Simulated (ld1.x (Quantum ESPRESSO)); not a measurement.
# Ytterbium: generating and testing a PAW potential

Aim: build the potential from the settings below, then test how well it stands in for the atom: other configurations, scattering, ghost states and the plane-wave cutoff that it needs.

Program: ld1.x (Quantum ESPRESSO) 7.5. Reference atom: PBE, scalar-relativistic, spherical and spin-unpolarised. All values are calculated.

### 1 The atom and the settings

The settings as typed:

```
element                 : ytterbium (Yb, Z = 70)
type                    : PAW
frozen core             : [Kr] 4d10
valence charge          : 24
reference configuration : 4f14 5s2 5p6 5d0 6s2 6p0
partial waves           : 5s (bound): rcut 1.55, rcutus 1.75 bohr; 6s (bound): rcut 1.55, rcutus 1.75 bohr; 5p (bound): rcut 2.20, rcutus 2.40 bohr; 6p (bound, empty): rcut 2.20, rcutus 2.40 bohr; 5d (bound, empty): rcut 2.05, rcutus 2.35 bohr; 5d channel at 2.1 Ry: rcut 2.05, rcutus 2.35 bohr; 4f (bound): rcut 0.85, rcutus 1.10 bohr; 4f channel at 4.3 Ry: rcut 0.85, rcutus 1.10 bohr
local potential         : all-electron potential smoothed inside 1.10 bohr (lloc = -2)
core correction         : Bessel-smoothed model core inside 1.00 bohr
augmentation charge     : BG, radius 0.65 bohr
```

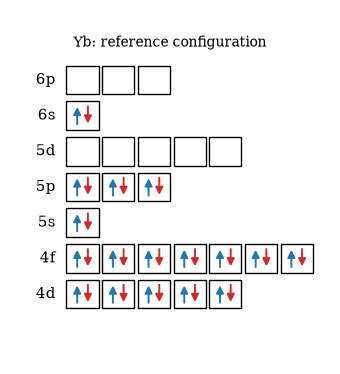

The outer shells as boxes. The arrows follow Hund's rule for the drawing; the calculation itself is spin-unpolarised.

The nodes and maxima of the atom's own shells, from an earlier all-electron run, set the scale for the radii.

All-electron outer shells of the reference configuration (PBE, scalar-relativistic, ld1.x):

| shell | level (eV) | outermost node (bohr) | outermost maximum (bohr) |
| --- | --- | --- | --- |
| 4p | -338.25 | 0.26 | 0.48 |
| 4d | -177.93 | 0.24 | 0.49 |
| 5s | -54.92 | 0.58 | 1.07 |
| 5p | -27.42 | 0.62 | 1.24 |
| 6s | -3.92 | 1.47 | 3.28 |
| 4f | -3.01 | – | 0.49 |
| 6p | -1.11 | 1.81 | 4.66 |
| 5d | -0.67 | 0.70 | 2.12 |

### 2 Generation

Contents of Yb.in:

```
 &input
   title='Yb', zed=70., rel=1, dft='PBE', iswitch=3,
   config='[Xe] 4f14 5d0 6s2 6p0',
   nld=4, rlderiv=2.60, eminld=-6.0, emaxld=5.0, deld=0.02
 /
 &inputp
   pseudotype=3, lpaw=.true., tm=.true., lloc=-2, rcloc=1.10,
   nlcc=.true., new_core_ps=.true., rcore=1.00,
   which_augfun='BG', rmatch_augfun=0.65,
   file_pseudopw='Yb.UPF', file_wfcaegen='ae.wfc', file_wfcncgen='nc.wfc', file_beta='beta', file_chi='chi', file_wfcusgen='us.wfc'
 /
8
5S  1  0   2.00   0.00  1.55  1.75  0.0
6S  2  0   2.00   0.00  1.55  1.75  0.0
5P  2  1   6.00   0.00  2.20  2.40  0.0
6P  3  1   0.00   0.00  2.20  2.40  0.0
5D  3  2   0.00   0.00  2.05  2.35  0.0
5D  3  2   0.00   2.10  2.05  2.35  0.0
4F  4  3  14.00   0.00  0.85  1.10  0.0
4F  4  3   0.00   4.30  0.85  1.10  0.0
 &test
   configts(1)='4f14 5s2 5p6 5d0 6s2 6p0'
 /
```

Run with:

```
ld1.x < Yb.in > Yb.out
```

Output in Yb.out (without the banner and most projector matrices):

```text
     Program LD1 v.7.5
     --------------------------- All-electron run ----------------------------

     Yb
     scalar relativistic calculation

     atomic number is 70.00
     dft =PBE   lsd =0 sic =0 latt =0  beta=0.20 tr2=1.0E-14
     Exchange-correlation= PBE
                           (   1   4   3   4   0   0   0)
     mesh =1269 r(mesh) =  99.63413 a.u. xmin = -7.00 dx = 0.01250
     1 Ry =  13.60569312 eV, c = 137.03599908

     n l     nl                  e(Ry)          e(Ha)          e(eV)
     1 0     1S 1( 2.00)     -4501.4844     -2250.7422    -61245.8154
     2 0     2S 1( 2.00)      -762.6556      -381.3278    -10376.4579
     2 1     2P 1( 6.00)      -672.0889      -336.0445     -9144.2359
     3 0     3S 1( 2.00)      -171.9014       -85.9507     -2338.8370
     3 1     3P 1( 6.00)      -144.6057       -72.3028     -1967.4603
     4 0     4S 1( 2.00)       -33.8182       -16.9091      -460.1197
     4 1     4P 1( 6.00)       -24.8609       -12.4305      -338.2503
     3 2     3D 1(10.00)      -111.3992       -55.6996     -1515.6638
     5 0     5S 1( 2.00)        -4.0368        -2.0184       -54.9231
     5 1     5P 1( 6.00)        -2.0154        -1.0077       -27.4211
     4 2     4D 1(10.00)       -13.0777        -6.5388      -177.9311
     4 3     4F 1(14.00)        -0.2214        -0.1107        -3.0118
     5 2     5D 1( 0.00)        -0.0489        -0.0245        -0.6658
     6 0     6S 1( 2.00)        -0.2880        -0.1440        -3.9184
     6 1     6P 1( 0.00)        -0.0813        -0.0406        -1.1057

     final scf error:  2.3E-15 reached in  38 iterations

     Etot =  -28119.618122 Ry,  -14059.809061 Ha, -382586.894903 eV

     Ekin =   30648.268580 Ry,   15324.134290 Ha,  416990.937056 eV
     Encl =  -69224.606105 Ry,  -34612.303052 Ha, -941848.747218 eV
     Eh   =   11042.278697 Ry,    5521.139348 Ha,  150237.855324 eV
     Exc  =    -585.559294 Ry,    -292.779647 Ha,   -7966.940066 eV

     normalization and overlap integrals

     s(1S/1S) =  1.000000  <r> =   0.0197  <r2> =    0.0005  r(max) =   0.0123
     s(2S/2S) =  1.000000  <r> =   0.0833  <r2> =    0.0082  r(max) =   0.0708
     s(2P/2P) =  1.000000  <r> =   0.0741  <r2> =    0.0067  r(max) =   0.0572
     s(3S/3S) =  1.000000  <r> =   0.2167  <r2> =    0.0537  r(max) =   0.1997
     s(3P/3P) =  1.000000  <r> =   0.2162  <r2> =    0.0542  r(max) =   0.1972
     s(4S/4S) =  1.000000  <r> =   0.4879  <r2> =    0.2688  r(max) =   0.4557
     s(4P/4P) =  1.000000  <r> =   0.5182  <r2> =    0.3057  r(max) =   0.4790
     s(3D/3D) =  1.000000  <r> =   0.1961  <r2> =    0.0451  r(max) =   0.1595
     s(5S/5S) =  1.000000  <r> =   1.2082  <r2> =    1.6466  r(max) =   1.0661
     s(5P/5P) =  1.000000  <r> =   1.4508  <r2> =    2.4071  r(max) =   1.2386
     s(4D/4D) =  1.000000  <r> =   0.5600  <r2> =    0.3644  r(max) =   0.4912
     s(4F/4F) =  1.000001  <r> =   0.7913  <r2> =    0.8865  r(max) =   0.4851
     s(5D/5D) =  1.000000  <r> =   3.9147  <r2> =   20.6167  r(max) =   2.1202
     s(6S/6S) =  1.000000  <r> =   3.9257  <r2> =   17.6385  r(max) =   3.2838
     s(6P/6P) =  1.000000  <r> =   5.8547  <r2> =   39.8916  r(max) =   4.6600

     ------------------------ End of All-electron run ------------------------

     --------------------- Generating PAW atomic setup --------------------

      Generating local potential from pseudized AE potential:
      Matching radius rcloc =   1.1000
      Enforcing V''(0)=0 (lloc=-2)

      Local pseudo, rcloc= 1.107 Estimated cut-off energy=    25.88 Ry

      Computing core charge for nlcc:

       r > 1.00 : true rho core
      Core charge pseudized with two Bessel functions
      Integrated core pseudo-charge :  12.72
      Wfc-us  5S rcutus= 1.736  Estimated cut-off energy=    17.69 Ry
      Wfc-us  6S rcutus= 1.736  Estimated cut-off energy=    34.02 Ry
      Wfc-us  5P rcutus= 2.402  Estimated cut-off energy=    14.83 Ry
      Wfc-us  6P rcutus= 2.402  Estimated cut-off energy=    27.59 Ry
      Wfc-us  5D rcutus= 2.343  Estimated cut-off energy=    20.28 Ry
      Wfc-us  5D rcutus= 2.343  Estimated cut-off energy=    33.95 Ry
      Wfc-us  4F rcutus= 1.107  Estimated cut-off energy=   129.21 Ry
      Wfc-us  4F rcutus= 1.107  Estimated cut-off energy=   219.92 Ry

     Required augmentation: BG   radius:    0.650000
     Message from routine us2paw:
     WARNING: using Bloechl style augmentation functions is not a good idea, as analytical overlap are not implemented in pwscf: use BESSEL or GAUSS instead.
     Message from routine us2paw:
     WARNING: using Bloechl style augmentation functions is not a good idea, as analytical overlap are not implemented in pwscf: use BESSEL or GAUSS instead.
     Message from routine us2paw:
     WARNING: using Bloechl style augmentation functions is not a good idea, as analytical overlap are not implemented in pwscf: use BESSEL or GAUSS instead.
     Message from routine us2paw:
     WARNING: using Bloechl style augmentation functions is not a good idea, as analytical overlap are not implemented in pwscf: use BESSEL or GAUSS instead.
     [... 1 repeated line left out ...]
     WARNING: using Bloechl style augmentation functions is not a good idea, as analytical overlap are not implemented in pwscf: use BESSEL or GAUSS instead.
     [... 1 repeated line left out ...]
     WARNING: using Bloechl style augmentation functions is not a good idea, as analytical overlap are not implemented in pwscf: use BESSEL or GAUSS instead.
     [... 1 repeated line left out ...]
     WARNING: using Bloechl style augmentation functions is not a good idea, as analytical overlap are not implemented in pwscf: use BESSEL or GAUSS instead.
     [... 1 repeated line left out ...]
     WARNING: using Bloechl style augmentation functions is not a good idea, as analytical overlap are not implemented in pwscf: use BESSEL or GAUSS instead.
     [... 1 repeated line left out ...]
     WARNING: using Bloechl style augmentation functions is not a good idea, as analytical overlap are not implemented in pwscf: use BESSEL or GAUSS instead.
     [... 1 repeated line left out ...]
     WARNING: using Bloechl style augmentation functions is not a good idea, as analytical overlap are not implemented in pwscf: use BESSEL or GAUSS instead.
     [... 1 repeated line left out ...]
     WARNING: using Bloechl style augmentation functions is not a good idea, as analytical overlap are not implemented in pwscf: use BESSEL or GAUSS instead.
     [... 1 repeated line left out ...]
     WARNING: using Bloechl style augmentation functions is not a good idea, as analytical overlap are not implemented in pwscf: use BESSEL or GAUSS instead.
     [... 1 repeated line left out ...]
     WARNING: using Bloechl style augmentation functions is not a good idea, as analytical overlap are not implemented in pwscf: use BESSEL or GAUSS instead.
     [... 1 repeated line left out ...]
     WARNING: using Bloechl style augmentation functions is not a good idea, as analytical overlap are not implemented in pwscf: use BESSEL or GAUSS instead.
     [... 1 repeated line left out ...]
     WARNING: using Bloechl style augmentation functions is not a good idea, as analytical overlap are not implemented in pwscf: use BESSEL or GAUSS instead.
     [... 1 repeated line left out ...]
     WARNING: using Bloechl style augmentation functions is not a good idea, as analytical overlap are not implemented in pwscf: use BESSEL or GAUSS instead.
     [... 1 repeated line left out ...]
     WARNING: using Bloechl style augmentation functions is not a good idea, as analytical overlap are not implemented in pwscf: use BESSEL or GAUSS instead.
     [... 1 repeated line left out ...]
     WARNING: using Bloechl style augmentation functions is not a good idea, as analytical overlap are not implemented in pwscf: use BESSEL or GAUSS instead.
     [... 1 repeated line left out ...]
     WARNING: using Bloechl style augmentation functions is not a good idea, as analytical overlap are not implemented in pwscf: use BESSEL or GAUSS instead.
     [... 1 repeated line left out ...]
     WARNING: using Bloechl style augmentation functions is not a good idea, as analytical overlap are not implemented in pwscf: use BESSEL or GAUSS instead.
     [... 1 repeated line left out ...]
     WARNING: using Bloechl style augmentation functions is not a good idea, as analytical overlap are not implemented in pwscf: use BESSEL or GAUSS instead.
     [... 1 repeated line left out ...]
     WARNING: using Bloechl style augmentation functions is not a good idea, as analytical overlap are not implemented in pwscf: use BESSEL or GAUSS instead.
     [... 1 repeated line left out ...]
     WARNING: using Bloechl style augmentation functions is not a good idea, as analytical overlap are not implemented in pwscf: use BESSEL or GAUSS instead.
     [... 1 repeated line left out ...]
     WARNING: using Bloechl style augmentation functions is not a good idea, as analytical overlap are not implemented in pwscf: use BESSEL or GAUSS instead.
     [... 1 repeated line left out ...]
     WARNING: using Bloechl style augmentation functions is not a good idea, as analytical overlap are not implemented in pwscf: use BESSEL or GAUSS instead.
     [... 1 repeated line left out ...]
     WARNING: using Bloechl style augmentation functions is not a good idea, as analytical overlap are not implemented in pwscf: use BESSEL or GAUSS instead.
     [... 1 repeated line left out ...]
     WARNING: using Bloechl style augmentation functions is not a good idea, as analytical overlap are not implemented in pwscf: use BESSEL or GAUSS instead.
     [... 1 repeated line left out ...]
     WARNING: using Bloechl style augmentation functions is not a good idea, as analytical overlap are not implemented in pwscf: use BESSEL or GAUSS instead.
     [... 1 repeated line left out ...]
     WARNING: using Bloechl style augmentation functions is not a good idea, as analytical overlap are not implemented in pwscf: use BESSEL or GAUSS instead.
     Gaussians generated with zeta:    78.254438

     Estimated PAW energy =-1011.418051 Ryd

     The PAW screened D coefficients
    14.01496     4.37204     0.00000     0.00000     0.00000     0.00000
     0.00000     0.00000
     4.37204     1.36281     0.00000     0.00000     0.00000     0.00000
     0.00000     0.00000
     0.00000     0.00000     0.66460     1.09058     0.00000     0.00000
     0.00000     0.00000
     0.00000     0.00000     1.09058     0.57532     0.00000     0.00000
     0.00000     0.00000
     0.00000     0.00000     0.00000     0.00000     0.11112     0.26375
     0.00000     0.00000
     0.00000     0.00000     0.00000     0.00000     0.26375     0.43674
     0.00000     0.00000
     0.00000     0.00000     0.00000     0.00000     0.00000     0.00000
    -4.14522    -4.85110
     0.00000     0.00000     0.00000     0.00000     0.00000     0.00000
    -4.85110   -15.11694

     The PAW descreened D coefficients (US)
   -46.98248   -15.21977     0.00000     0.00000     0.00000     0.00000
     0.00000     0.00000
   -15.21977    -5.05117     0.00000     0.00000     0.00000     0.00000
     0.00000     0.00000
     0.00000     0.00000    22.91824    -9.43468     0.00000     0.00000
     0.00000     0.00000
     0.00000     0.00000    -9.43468    -7.99346     0.00000     0.00000
     0.00000     0.00000
     0.00000     0.00000     0.00000     0.00000     1.39335     0.13705
     0.00000     0.00000
     0.00000     0.00000     0.00000     0.00000     0.13705    -2.95058
     0.00000     0.00000
     0.00000     0.00000     0.00000     0.00000     0.00000     0.00000
    38.64355     7.44604
     0.00000     0.00000     0.00000     0.00000     0.00000     0.00000
     7.44604   -27.04741

     ------------------- End of pseudopotential generation -------------------

     [... the all-electron block is printed once more ...]


     Computing logarithmic derivative in   2.60589
     Computing logarithmic derivative in   2.60589
     Computing the partial wave expansion
     R is outside the sphere for l=    0 j= 0.00
     R is outside the sphere for l=    0 j= 0.00
     R is outside the sphere for l=    1 j= 0.00
     R is outside the sphere for l=    1 j= 0.00
     R is outside the sphere for l=    2 j= 0.00
     R is outside the sphere for l=    2 j= 0.00
     R is outside the sphere for l=    3 j= 0.00
     R is outside the sphere for l=    3 j= 0.00

     ---------------------- Testing the pseudopotential ----------------------

     Yb
     scalar relativistic calculation

     atomic number is 70.00   valence charge is 24.00
     dft = SLA  PW   PBX  PBC   lsd =0 sic =0 latt =0  beta=0.20 tr2=1.0E-14
     mesh =1269 r(mesh) =  99.63413 xmin = -7.00 dx = 0.01250

     n l     nl             e AE (Ry)        e PS (Ry)    De AE-PS (Ry)
     4 3     4F   1(14.00)       -0.22136       -0.22183        0.00047
     1 0     5S   1( 2.00)       -4.03678       -4.03705        0.00027
     2 1     5P   1( 6.00)       -2.01541       -2.01574        0.00032
     3 2     5D   1( 0.00)       -0.04894       -0.04907        0.00013
     2 0     6S   1( 2.00)       -0.28800       -0.28810        0.00010
     3 1     6P   1( 0.00)       -0.08127       -0.08133        0.00007

     eps = 8.2E-16  iter = 15

     Etot =  -28119.618122 Ry,  -14059.809061 Ha, -382586.894903 eV
     Etotps = -1011.418023 Ry,    -505.709012 Ha,  -13761.043246 eV

     Ekin =     892.289199 Ry,     446.144599 Ha,   12140.213016 eV
     Encl =   -1797.772564 Ry,    -898.886282 Ha,  -24459.941812 eV
     Ehrt =     479.623839 Ry,     239.811920 Ha,    6525.614768 eV
     Ecxc =    -585.558497 Ry,    -292.779249 Ha,   -7966.929219 eV
     (Ecc =     -35.891385 Ry,     -17.945692 Ha,    -488.327165 eV)

     ---------------------- End of pseudopotential test ----------------------
```

It took 2.1 s on 1 thread of Neoverse-V2, shared host. (Generation and the later configuration tests together.)

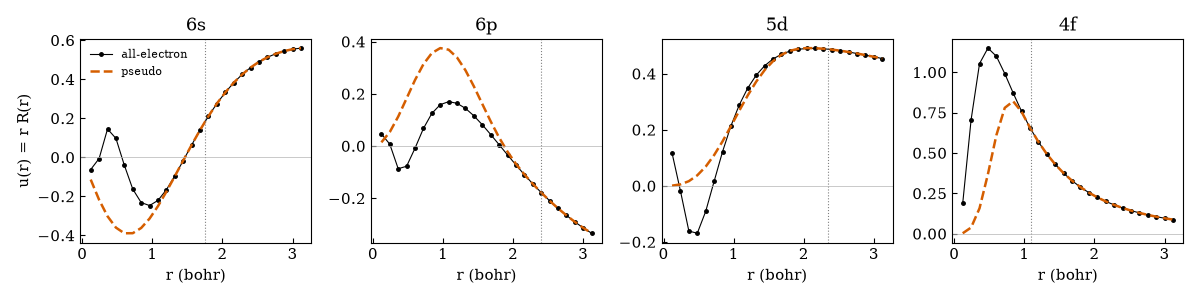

All-electron and pseudo partial waves (6s, 6p, 5d, 4f), with the matching radii dotted. The curves join 26 sampled radii, too few to resolve the innermost nodes.

(Part 1 of 2 ends here.)
